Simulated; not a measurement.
# BiO3: candidate structures, part 3 of 4

Which of 2 starting structures gives the lowest energy for BiO3? Each is relaxed alike.

DFT PBE, scalar-relativistic, plane waves, PAW. Earlier steps stand in the parts before.

## 9. Coarse relaxation (candidate B)

input.yaml reads:

```yaml
crystal:
  lattice:
    - [4.8014129204, 0.0, 0.0]
    - [0.0, 4.8014129204, 0.0]
    - [0.0, 0.0, 4.8014129204]
  atoms:
    - { symbol: Bi, position: [0.0, 0.0, 0.0] }
    - { symbol: Bi, position: [0.5, 0.5, 0.5] }
    - { symbol: O, position: [0.0, 0.5, 0.25] }
    - { symbol: O, position: [0.0, 0.5, 0.75] }
    - { symbol: O, position: [0.25, 0.0, 0.5] }
    - { symbol: O, position: [0.75, 0.0, 0.5] }
    - { symbol: O, position: [0.5, 0.75, 0.0] }
    - { symbol: O, position: [0.5, 0.25, 0.0] }
basis:
  ecutwfc: 420
kpoints:
  mp_grid: { grid: [4, 4, 4] }
hamiltonian:
  xc: pbe
scf:
  occupations: { method: gaussian, width: 0.1 }
  lower_state_search: "off"
output:
  forces: true
  stress: true
  eigenvalues: true
relax:
  adjacent_minimum: "off"
  f_tol: 0.04
  max_steps: 70
  cell: { stress_tol: 0.4 }
```

Run with:

```sh
> dft run input.yaml --threads 1 --pin off --max-ram 2560MiB --backend cpu --events-out ev --progress --plain --runs-dir out
```

Standard output:

```text
Warning: RAYON_NUM_THREADS=1 ignored (pool sized by the plan → 1); use --threads N
Engine: dft, aarch64-unknown-linux-gnu
Pseudopotentials: kind: paw
Pseudopotential: Bi, paw, valence charge 15, recommended cutoff 420 eV (normal), Bi.paw
Pseudopotential: O, paw, valence charge 6, recommended cutoff 420 eV (normal), O.paw
Functional definition: PBE
  parameter kappa = 0.804
  parameter beta = 0.06672455060314922
  exchange = pbe_x(kappa = kappa, mu = beta*pi^2/3)
  correlation = pbe_c(beta = beta)
Crystal: 8 atoms, lattice volume = 110.690 Å³
Basis set: ecut = 420 eV, 2109 PW (Γ), exchange–correlation on 72×72×72 points (8 copies of the dense FFT grid, shifted against one another)
Bands: 41, of which v1, the nominal top of the filled ones, is band 33 counted from 1 (32 counted from 0)
Symmetry: 48 space group operations
Space group: Pm-3n (ITA 223), of the structure as read, at distance tolerance 4.8e-5 Å
k-points: 10 of 64
Non-local potential: Bi, projectors of the file, l = 0: 2, l = 1: 2, l = 2: 2, l = 3: 2
Non-local potential: O, projectors of the file, l = 0: 2, l = 1: 2, l = 2: 1
PAW form: soft (Blöchl's): semilocal exchange-correlation on the pseudo side does not see the compensation charge
PAW one-centre angular grid: Bi, 590 points (default); XC on 64 Gauss nodes
PAW one-centre angular grid: O, 110 points (default); XC on 64 Gauss nodes
Initial density: superposition of atomic densities (neutral atoms: chi_scale 0, normalization atom), corrected by the library's trained network
Initial wavefunctions: pseudopotential atomic-orbital guess
Functional: x = pbe(κ = 0.804, μ = 0.2195149727645171), c = pbe(β = 0.06672455060314922)
SCF iter   1: F=—  HF=-28181.176158 eV  |F-HF|=—  |Δ(HF+E_count)|=         —  Δρ=1.76e-2  dr2=8.36e-2  ethr=1.77e-3  ⟨swp⟩=7.2  Hψ=1738  notcnv=0  defer=8
preconditioner: auto → Kerker (q_TF=auto, 2.503 Å⁻¹)  [metal: Δε(μ)=0.039 eV  Ē_g=14.278 eV  σ=0.100 eV  W_gap=0.22  n_scr=26 (ndim 8)  ℏωp=28.7 eV  f_vac=0.000  D(μ)=13.14/eV (n_scr^D=178)]
SCF iter   2: F=—  HF=-28181.156843 eV  |F-HF|=—  |Δ(HF+E_count)|=   1.93e-2  Δρ=8.65e-3  dr2=2.30e-2  ethr=1.27e-4  ⟨swp⟩=1.0  Hψ=490  notcnv=0  defer=8
SCF iter   3: F=—  HF=-28181.149289 eV  |F-HF|=—  |Δ(HF+E_count)|=   7.55e-3  Δρ=5.65e-4  dr2=3.01e-4  ethr=3.48e-5  ⟨swp⟩=2.1  Hψ=611  notcnv=0  defer=8
SCF iter   4: F=—  HF=-28181.149271 eV  |F-HF|=—  |Δ(HF+E_count)|=   1.79e-5  Δρ=1.70e-4  dr2=3.24e-5  ethr=4.57e-7  ⟨swp⟩=2.6  Hψ=697  notcnv=0  defer=8
SCF iter   5: F=—  HF=-28181.149198 eV  |F-HF|=—  |Δ(HF+E_count)|=   7.26e-5  Δρ=5.65e-5  dr2=2.92e-6  ethr=4.91e-8  ⟨swp⟩=2.2  Hψ=672  notcnv=0  defer=8
SCF iter   6: F=—  HF=-28181.149200 eV  |F-HF|=—  |Δ(HF+E_count)|=   1.25e-6  Δρ=1.15e-5  dr2=1.14e-7  ethr=4.42e-9  ⟨swp⟩=3.0  Hψ=819  notcnv=0  defer=8
SCF iter   7: F=-28181.149200 eV  HF=-28181.149200 eV  |F-HF|=1.92e-9  |Δ(HF+E_count)|=   1.27e-7  Δρ=3.54e-6  dr2=1.22e-8  ethr=1.52e-10  ⟨swp⟩=9.3  Hψ=1615  notcnv=0
SCF 1 converged in 7 iterations: F = -28181.149200 eV  dr2 = 1.22e-8
relax step   1: F+E_penalty+E_count = -28181.14919981 eV  Δ(F+E_penalty+E_count) = +0.000e0 eV  max|allowed force component| = 4.409e-17 eV/Å  Δτ_max = 0.0000 Å  P = -18.631 GPa  Ω = 110.690 Å³  (7 SCF iters, dr2 threshold 1.00e-7 eV, accepted)
Crystal: 8 atoms, lattice volume = 95.278 Å³
Basis set: ecut = 420 eV, 1863 PW (Γ), exchange–correlation on 72×72×72 points (8 copies of the dense FFT grid, shifted against one another)
Initial density: handed on by an earlier stage of this run
Initial wavefunctions: those handed on with the density
iter 1 solved again at ethr=1.44e-4 eV; its pass at ethr=3.10e-3 eV (dr2=9.53e-2 eV) is discarded
SCF iter   1: F=—  HF=-28182.649360 eV  |F-HF|=—  |Δ(HF+E_count)|=         —  Δρ=1.35e-2  dr2=9.35e-2  ethr=1.44e-4  ⟨swp⟩=1.9  Hψ=2091  notcnv=0
preconditioner: auto → Resta (q_TF=auto, 2.566 Å⁻¹)  ε∞=5.1  [insulator: Δε(μ)=0.097 eV  Ē_g=15.171 eV  σ=0.100 eV  W_gap=0.50  n_scr=26 (ndim 8)  ℏωp=30.9 eV  f_vac=0.000  D(μ)=6.56/eV (n_scr^D=80)  ε∞_Penn≈5.1]
SCF iter   2: F=—  HF=-28182.627466 eV  |F-HF|=—  |Δ(HF+E_count)|=   2.19e-2  Δρ=6.40e-3  dr2=2.50e-2  ethr=1.42e-4  ⟨swp⟩=2.0  Hψ=641  notcnv=0
preconditioner: auto → Kerker (q_TF=auto, 2.566 Å⁻¹)  [metal: Δε(μ)=0.096 eV  Ē_g=15.154 eV  σ=0.100 eV  W_gap=0.50  n_scr=26 (ndim 8)  ℏωp=30.9 eV  f_vac=0.000  D(μ)=6.65/eV (n_scr^D=80)]
SCF iter   3: F=—  HF=-28182.621855 eV  |F-HF|=—  |Δ(HF+E_count)|=   5.61e-3  Δρ=1.10e-3  dr2=1.21e-3  ethr=3.79e-5  ⟨swp⟩=2.3  Hψ=747  notcnv=0
SCF iter   4: F=—  HF=-28182.622018 eV  |F-HF|=—  |Δ(HF+E_count)|=   1.63e-4  Δρ=2.54e-4  dr2=5.59e-5  ethr=1.84e-6  ⟨swp⟩=3.0  Hψ=754  notcnv=0
SCF iter   5: F=—  HF=-28182.622115 eV  |F-HF|=—  |Δ(HF+E_count)|=   9.69e-5  Δρ=4.98e-5  dr2=1.61e-6  ethr=8.46e-8  ⟨swp⟩=2.6  Hψ=654  notcnv=0
SCF iter   6: F=-28182.622117 eV  HF=-28182.622117 eV  |F-HF|=3.21e-8  |Δ(HF+E_count)|=   1.50e-6  Δρ=7.00e-6  dr2=2.30e-8  ethr=1.21e-9  ⟨swp⟩=7.1  Hψ=1847  notcnv=0
SCF 2 converged in 6 iterations: F = -28182.622117 eV  dr2 = 2.30e-8
relax step   2: F+E_penalty+E_count = -28182.62211659 eV  Δ(F+E_penalty+E_count) = -1.473e0 eV  max|allowed force component| = 1.063e-16 eV/Å  Δτ_max = 0.0000 Å  P = -8.798 GPa  Ω = 95.278 Å³  energy of the carried Pulay correction = +6.989e-2 eV  (6 SCF iters, dr2 threshold 8.00e-7 eV, accepted)
Crystal: 8 atoms, lattice volume = 84.760 Å³
Basis set: ecut = 420 eV, 1647 PW (Γ), exchange–correlation on 72×72×72 points (8 copies of the dense FFT grid, shifted against one another)
iter 1 solved again at ethr=1.08e-4 eV; its pass at ethr=3.10e-3 eV (dr2=7.10e-2 eV) is discarded
SCF iter   1: F=—  HF=-28182.803470 eV  |F-HF|=—  |Δ(HF+E_count)|=         —  Δρ=1.11e-2  dr2=6.90e-2  ethr=1.08e-4  ⟨swp⟩=1.7  Hψ=1953  notcnv=0
preconditioner: auto → Resta (q_TF=auto, 2.617 Å⁻¹)  ε∞=5.2  [insulator: Δε(μ)=0.255 eV  Ē_g=15.992 eV  σ=0.100 eV  W_gap=0.63  n_scr=26 (ndim 8)  ℏωp=32.8 eV  f_vac=0.000  D(μ)=4.65/eV (n_scr^D=32)  ε∞_Penn≈5.2]
SCF iter   2: F=—  HF=-28182.787025 eV  |F-HF|=—  |Δ(HF+E_count)|=   1.64e-2  Δρ=5.04e-3  dr2=1.60e-2  ethr=1.05e-4  ⟨swp⟩=2.5  Hψ=650  notcnv=0
SCF iter   3: F=—  HF=-28182.784271 eV  |F-HF|=—  |Δ(HF+E_count)|=   2.75e-3  Δρ=1.11e-3  dr2=7.43e-4  ethr=2.42e-5  ⟨swp⟩=2.9  Hψ=747  notcnv=0
SCF iter   4: F=—  HF=-28182.784445 eV  |F-HF|=—  |Δ(HF+E_count)|=   1.74e-4  Δρ=1.48e-4  dr2=1.43e-5  ethr=1.13e-6  ⟨swp⟩=2.6  Hψ=661  notcnv=0
iter 5 did not close the SCF: its close was put off for the readings that it lacked (scf_convergence_deferred on its scf_iter line)
SCF iter   5: F=-28182.784456 eV  HF=-28182.784456 eV  |F-HF|=6.22e-7  |Δ(HF+E_count)|=   1.02e-5  Δρ=3.91e-5  dr2=6.94e-7  ethr=2.17e-8  ⟨swp⟩=2.8  Hψ=799  notcnv=0
SCF iter   6: F=-28182.784456 eV  HF=-28182.784456 eV  |F-HF|=9.71e-9  |Δ(HF+E_count)|=   7.19e-7  Δρ=6.37e-6  dr2=2.27e-8  ethr=1.05e-9  ⟨swp⟩=3.9  Hψ=1904  notcnv=0
SCF 3 converged in 6 iterations: F = -28182.784456 eV  dr2 = 2.27e-8
relax step   3: F+E_penalty+E_count = -28182.78445627 eV  Δ(F+E_penalty+E_count) = -1.623e-1 eV  max|allowed force component| = 7.640e-17 eV/Å  Δτ_max = 0.0000 Å  P = +7.342 GPa  Ω = 84.760 Å³  energy of the carried Pulay correction = +1.239e-1 eV  (6 SCF iters, dr2 threshold 8.00e-7 eV, accepted)
[... 12 lines left out ...]
relax step   4: F+E_penalty+E_count = -28182.84581184 eV  Δ(F+E_penalty+E_count) = -6.136e-2 eV  max|allowed force component| = 9.433e-17 eV/Å  Δτ_max = 0.0000 Å  P = -0.903 GPa  Ω = 89.241 Å³  energy of the carried Pulay correction = +1.002e-1 eV  (6 SCF iters, dr2 threshold 8.00e-7 eV, accepted)
[... 12 lines left out ...]
relax step   5: F+E_penalty+E_count = -28182.85026899 eV  Δ(F+E_penalty+E_count) = -4.457e-3 eV  max|allowed force component| = 8.103e-17 eV/Å  Δτ_max = 0.0000 Å  P = +0.004 GPa  Ω = 88.684 Å³  energy of the carried Pulay correction = +1.031e-1 eV  (6 SCF iters, dr2 threshold 8.00e-7 eV, accepted)
[... 12 lines left out ...]
relax step   6: F+E_penalty+E_count = -28182.81537105 eV  Δ(F+E_penalty+E_count) = +3.490e-2 eV  max|allowed force component| = 1.389e-16 eV/Å  Δτ_max = 0.0000 Å  P = -0.806 GPa  Ω = 88.684 Å³  stress off target by 8.06e-1 GPa  SCF on the basis re-selected at this cell (its energy is not comparable with the rows above)  (6 SCF iters)
[... 13 lines left out ...]
relax step   7: F+E_penalty+E_count = -28182.81903139 eV  Δ(F+E_penalty+E_count) = -3.660e-3 eV  max|allowed force component| = 9.772e-17 eV/Å  Δτ_max = 0.0000 Å  P = +0.051 GPa  Ω = 88.194 Å³  energy of the carried Pulay correction = +2.499e-3 eV  (6 SCF iters, dr2 threshold 8.00e-7 eV, accepted)
iter 1 solved again at ethr=3.15e-8 eV; its pass at ethr=3.10e-3 eV (dr2=2.08e-5 eV) is discarded
SCF iter   1: F=—  HF=-28182.817983 eV  |F-HF|=—  |Δ(HF+E_count)|=         —  Δρ=3.09e-5  dr2=1.20e-7  ethr=3.15e-8  ⟨swp⟩=3.8  Hψ=3038  notcnv=0
preconditioner: auto → Resta (q_TF=auto, 2.600 Å⁻¹)  ε∞=5.2  [insulator: Δε(μ)=0.208 eV  Ē_g=15.665 eV  σ=0.100 eV  W_gap=0.66  n_scr=26 (ndim 8)  ℏωp=32.1 eV  f_vac=0.000  D(μ)=4.70/eV (n_scr^D=32)  ε∞_Penn≈5.2]
SCF iter   2: F=—  HF=-28182.817624 eV  |F-HF|=—  |Δ(HF+E_count)|=   3.59e-4  Δρ=1.51e-5  dr2=2.41e-8  ethr=1.81e-10  ⟨swp⟩=2.3  Hψ=751  notcnv=0
iter 3 did not close the SCF: its close was put off for the readings that it lacked (scf_convergence_deferred on its scf_iter line)
SCF iter   3: F=-28182.817624 eV  HF=-28182.817624 eV  |F-HF|=9.09e-11  |Δ(HF+E_count)|=   6.94e-8  Δρ=2.45e-6  dr2=2.11e-9  ethr=3.65e-11  ⟨swp⟩=2.0  Hψ=644  notcnv=0
iter 4 did not close the SCF: its close was put off for the readings that it lacked (scf_convergence_deferred on its scf_iter line)
SCF iter   4: F=-28182.817624 eV  HF=-28182.817624 eV  |F-HF|=9.82e-11  |Δ(HF+E_count)|=  8.19e-10  Δρ=6.55e-7  dr2=5.78e-11  ethr=3.20e-12  ⟨swp⟩=2.0  Hψ=561  notcnv=0
iter 5 did not close the SCF: its close was put off for the readings that it lacked (scf_convergence_deferred on its scf_iter line)
SCF iter   5: F=-28182.817624 eV  HF=-28182.817624 eV  |F-HF|=0.00e0  |Δ(HF+E_count)|=  8.73e-11  Δρ=9.61e-8  dr2=3.24e-12  ethr=1.00e-12  ⟨swp⟩=1.0  Hψ=410  notcnv=0
iter 6 did not close the SCF: its close was put off for the readings that it lacked (scf_convergence_deferred on its scf_iter line)
SCF iter   6: F=-28182.817624 eV  HF=-28182.817624 eV  |F-HF|=1.09e-11  |Δ(HF+E_count)|=  1.82e-11  Δρ=1.03e-8  dr2=7.24e-14  ethr=1.00e-12  ⟨swp⟩=1.0  Hψ=410  notcnv=0
SCF iter   7: F=-28182.817624 eV  HF=-28182.817624 eV  |F-HF|=7.28e-12  |Δ(HF+E_count)|=  1.82e-11  Δρ=1.42e-9  dr2=1.20e-15  ethr=1.00e-12  ⟨swp⟩=1.0  Hψ=860  notcnv=0
SCF 8 converged in 7 iterations: F = -28182.817624 eV  dr2 = 1.20e-15
relax step   8: F+E_penalty+E_count = -28182.81762379 eV  Δ(F+E_penalty+E_count) = +1.408e-3 eV  max|allowed force component| = 1.188e-16 eV/Å  Δτ_max = 0.0000 Å  P = +0.018 GPa  Ω = 88.194 Å³  stress off target by 1.80e-2 GPa  SCF on the basis re-selected at this cell (its energy is not comparable with the rows above)  (7 SCF iters)
basis re-selected at this cell: Δ(F+E_penalty+E_count) = +1.408e-3 eV, ΔP = -0.033 GPa vs the last step (what re-selecting the basis moved, of the pressure what is left beyond the Pulay correction that the steps carried, after the strain that the cell walked since its last selection, with what the two solves' SCF thresholds leave and, on support functions, any second-order correction that the steps lacked; it is no measure of the basis error at this ecutwfc). This SCF's stress stands 1.80e-2 GPa from its target on what of the cell is left free (relax.cell.stress_tol is 4.00e-1 GPa) and its largest allowed force component is 1.19e-16 eV/Å (relax.f_tol is 4.00e-2 eV/Å): within both
SCF converged after 7 iterations
Free energy (F): -28182.817624 eV
Harris-Foulkes:  -28182.817624 eV  (|F-HF|=7.28e-12)
Internal energy: -28182.794112 eV  (E = F + TS)
E sigma→0 (E₀):  -28182.805868 eV
Entropy (-TS):   -0.023512 eV (-2.939 meV/atom)
Fermi energy:    10.907500 eV
--- Per-component energies (eV) ---
  E_band       = -27.334132
  E_kinetic    = 1631.875024
  E_local      = -3698.032524  (includes V_loc(G=0)·N_el)
  E_nonlocal   = 1423.922923
  E_hartree    = 1123.494430
  E_xc         = -739.220881
  E_vxc        = -845.398264  (∫ρ·V_xc dr)
  E_paw        = -22273.072320  (= ΣΔE_a)
  E_vpaw       = -786.702617  (= ΣTr[D̂ρ^β])
  E_aug_tail   = 0.012466  (compensation charges beyond the density's cutoff)
  E_ewald      = -5651.773229
  E_smearing   = -0.023512  (= −TS)
  E_closure    = 0.000000  (closes the sum)
  Σ components = -28182.817624   (vs F -28182.817624, Δ=0.00e0)
--- Forces (eV/Å), atoms counted from 1 ---
  atom   1  Bi     0.00000000     0.00000000     0.00000000
  atom   2  Bi     0.00000000    -0.00000000    -0.00000000
  atom   3  O     -0.00000000     0.00000000     0.00000000
  atom   4  O      0.00000000    -0.00000000     0.00000000
  atom   5  O      0.00000000     0.00000000     0.00000000
  atom   6  O     -0.00000000    -0.00000000    -0.00000000
  atom   7  O      0.00000000     0.00000000     0.00000000
  atom   8  O     -0.00000000    -0.00000000     0.00000000
  max |Σ_I F_I| component: 3.04e-17 eV/Å
--- Stress (GPa, compression-positive) ---
        0.017979       0.000000      -0.000000
        0.000000       0.017979      -0.000000
       -0.000000      -0.000000       0.017979
  P = ⅓ Tr σ = 0.0180 GPa (0.180 kbar)
--- Band table (eV; the first three rows and the last of 10) ---
  k-point 0: bands = ["-11.1344", "-11.1344", "-10.9491", "-10.9491", "-10.9491", "-10.9186", "-10.9186", "-10.8784", "-10.8784", "-10.8784", "-8.6202", "-5.9386", "-5.9386", "-4.9700", "-4.9700", "-4.9700", "1.5956", "4.6417", "5.5228", "5.5228", "5.5228", "6.1669", "6.1669", "8.6736", "8.6736", "8.6736", "9.0466", "9.0466", "9.0466", "9.4743", "10.2020", "10.2020", "10.2020", "12.0692", "12.0692", "12.0692", "17.6497", "17.6497", "17.6497", "18.0691", "18.0691"]
  k-point 1: bands = ["-11.0973", "-11.0785", "-10.9516", "-10.9516", "-10.9431", "-10.9385", "-10.9189", "-10.8990", "-10.8990", "-10.8885", "-8.3216", "-6.4372", "-5.8393", "-5.1787", "-4.8919", "-4.8919", "1.6318", "3.5918", "5.5942", "5.5942", "6.1519", "6.5456", "6.5921", "7.8032", "7.8032", "9.1901", "9.5295", "9.8104", "9.8104", "9.9493", "9.9512", "9.9512", "10.0016", "11.2702", "12.0966", "12.0966", "16.5869", "17.8207", "17.9577", "17.9577", "18.3696"]
  k-point 2: bands = ["-11.0226", "-11.0226", "-10.9628", "-10.9628", "-10.9542", "-10.9542", "-10.9193", "-10.9193", "-10.9133", "-10.9133", "-7.4805", "-7.4805", "-5.5538", "-5.5538", "-4.8126", "-4.8126", "2.2209", "2.2209", "5.6397", "5.6397", "6.5713", "6.5713", "7.4373", "7.4373", "8.7232", "8.7232", "9.5486", "9.5486", "9.5679", "9.5679", "10.2584", "10.2584", "10.6187", "10.6187", "12.1146", "12.1146", "16.5032", "16.5032", "18.1320", "18.1320", "18.8634"]
  k-point 9: bands = ["-10.9698", "-10.9698", "-10.9698", "-10.9698", "-10.9698", "-10.9698", "-10.9146", "-10.9146", "-10.9146", "-10.9146", "-5.9989", "-5.9989", "-5.9989", "-5.9989", "-5.9989", "-5.9989", "0.4827", "0.4827", "7.5557", "7.5557", "7.5557", "7.5557", "7.5557", "7.5557", "9.7302", "9.7302", "9.7302", "9.7302", "9.7302", "9.7302", "9.9630", "9.9630", "9.9630", "9.9630", "11.6574", "11.6574", "17.3843", "17.3843", "17.3843", "17.3843", "17.3843"]
--- Relaxed structure (6 steps of the walk, 6 accepted, 2 SCFs on fresh bases) ---
  F+E_penalty+E_count = -28182.81762379 eV   max|allowed force component| = 1.188e-16 eV/Å   (the final SCF, on the basis selected at the relaxed cell)
  cell:  # Å, volume = 88.1941 Å³
    - [4.4512280048956825, -2.279017100858229e-33, 2.8888949165808538e-34]
    - [-2.246918268451775e-34, 4.4512280048956825, -2.5679065925163143e-34]
    - [-1.2518544638517031e-33, 0.0, 4.4512280048956825]
  atoms:
    - { symbol: Bi, position: [3.677137385246919e-34, 3.4706050476217948e-34, -1.1009835124735508e-34] }
    - { symbol: Bi, position: [0.5, 0.5, 0.5] }
    - { symbol: O, position: [-1.5334707799297318e-34, 0.5, 0.25] }
    - { symbol: O, position: [-2.3357054455651083e-34, 0.5, 0.75] }
    - { symbol: O, position: [0.25, -2.4291623892383707e-34, 0.5] }
    - { symbol: O, position: [0.75, 5.994301599933085e-34, 0.5] }
    - { symbol: O, position: [0.5, 0.7499999999999999, 5.201990409979395e-35] }
    - { symbol: O, position: [0.5, 0.25, 4.5334615219499143e-35] }
```

Wall time 43 s (1 thread of Arm Neoverse N1, shared host); peak memory 0.37 GiB.

The steps of the relaxation:

| step | E - E(step 1) (eV/cell) | largest force component (eV/Å) | pressure (GPa) | volume (Å³) |
| --- | --- | --- | --- | --- |
| 1 | 0.0000 | 0.0000 | -18.63 | 110.69 |
| 2 | -1.4729 | 0.0000 | -8.80 | 95.28 |
| 3 | -1.6353 | 0.0000 | 7.34 | 84.76 |
| 4 | -1.6966 | 0.0000 | -0.90 | 89.24 |
| 5 | -1.7011 | 0.0000 | 0.00 | 88.68 |
| 6 | -1.6662 | 0.0000 | -0.81 | 88.68 |
| 7 | -1.6698 | 0.0000 | 0.05 | 88.19 |
| 8 | -1.6684 | 0.0000 | 0.02 | 88.19 |

Step 1 is the start. Steps 6, 8 each repeat the geometry before them on a plane-wave basis chosen anew, so the energy can jump there without any move.

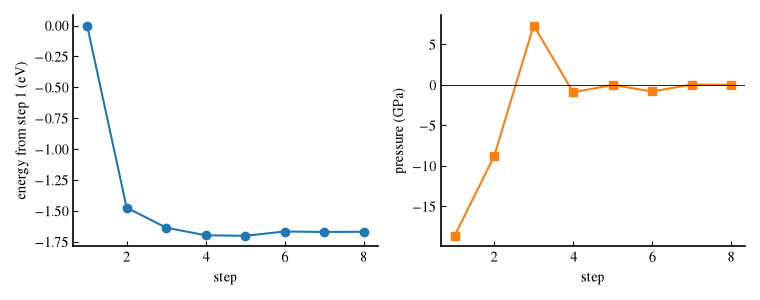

Energy and pressure along the relaxation.

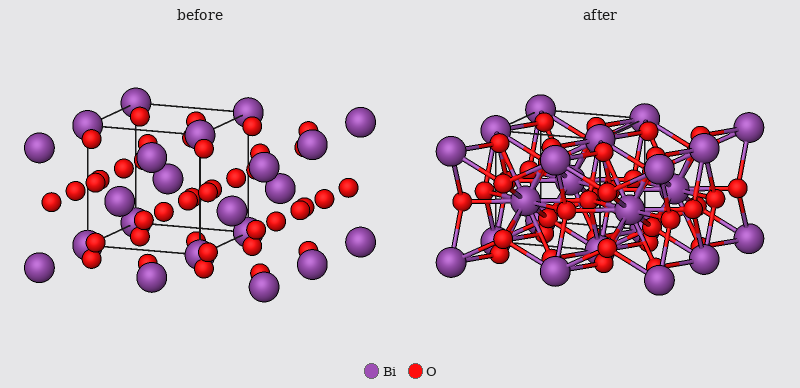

The structure before (left) and after (right) the relaxation, drawn at the same scale.

|  | before | after | change |
| --- | --- | --- | --- |
| a (Å) | 4.801 | 4.451 | -7.3 % |
| b (Å) | 4.801 | 4.451 | -7.3 % |
| c (Å) | 4.801 | 4.451 | -7.3 % |
| volume (Å³/atom) | 13.84 | 11.02 | -20.3 % |
| shortest distance (Å) | 2.401 | 2.226 | -7.3 % |
| space group (0.01 Å) | Pm-3n | Pm-3n | same |

The run keeps the 48 symmetry operations of the start, so it could not have lowered the symmetry.

(Part 3 of 4 ends here.)
